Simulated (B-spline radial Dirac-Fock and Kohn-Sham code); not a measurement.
Atomic Rg. The calculation used Dirac partial waves in the static Dirac–Fock field with Furness–McCarthy exchange, no polarisation or absorption (a radial B-spline solver).

What should this plot look like? Integrated elastic and transport cross sections for electrons against energy.

The elastic and first transport cross sections are 41.4 and 14.7 bohr² at 50.0 eV, 6.87 and 1.08 bohr² at 3.00 keV and 0.672 and 0.00192 bohr² at 300 keV. Their ratio goes from 2.8 through a lowest value of 2.2 at 200 eV and then grows to 350 as the scattering turns forward. The model is rough under about 200 eV.

The result:

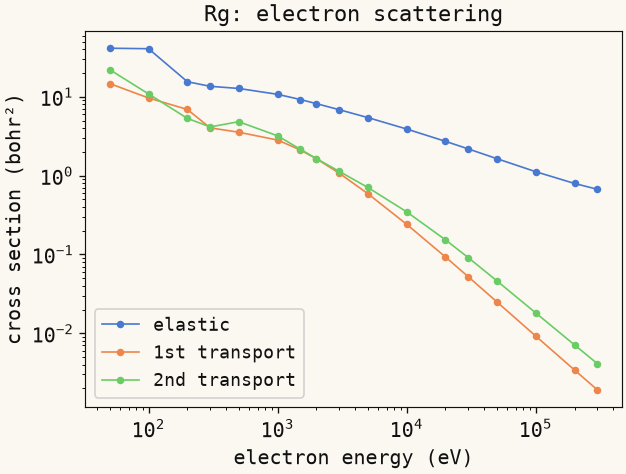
